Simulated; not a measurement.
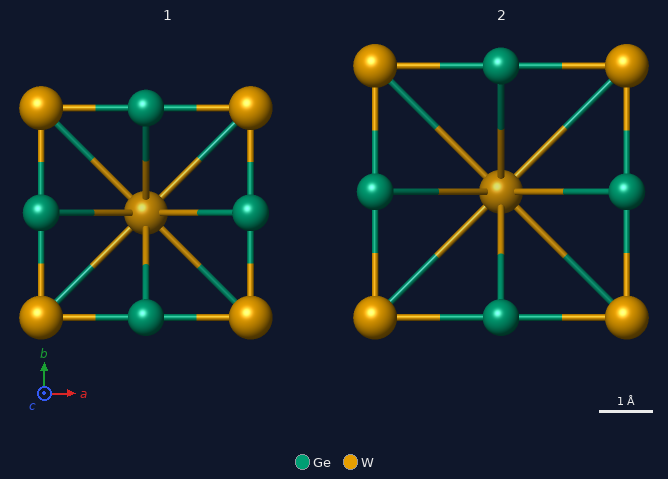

Two geometries of a crystal of Ge3W2 (a generated structure, set up in Pm-3m) (coarse preliminary run), drawn at one scale. One is the start of a relaxation, the other its converged end. The picture is a ball-and-stick view of the cell of the calculation, seen along the c axis.

Level of theory: DFT PBE, scalar-relativistic, plane waves, PAW. Settings: plane-wave cutoff 420 eV; k-point mesh 4 × 4 × 4; occupations gaussian; smearing width 0.1 eV; no spin polarisation; cell and atoms relaxed; force threshold 0.04 eV/Å; at most 70 steps.

Which of the two is the end point?

Structure 2 is the relaxed one. No atom moves by more than 0.005 Å relative to the cell. Cell: a = b = c 4.000 → 4.805 Å (+20.1 %). Volume +73.4 %. Near-neighbour distances that change, for instance: Ge–W 2.828 → 3.398 Å, Ge–W 2.000 → 2.403 Å. The space group stays Pm-3m (No. 221). After 7 accepted moves (9 points after the start) the energy has fallen by 2808 meV per atom. All forces vanish by symmetry, so only the cell relaxes. The pressure goes from 154.03 to 0.15 GPa. At 2 points the geometry stayed and the basis and grid were re-selected for the new cell (energy shift of 80.5 meV per atom at most each time). The run took 26 s on 1 thread of Intel(R) Xeon(R) Platinum 8488C (Sapphire Rapids), on a shared host, peak memory 0.46 GiB.

Limits of the set-up: the k-point mesh may be coarse for a cell with partly filled bands.
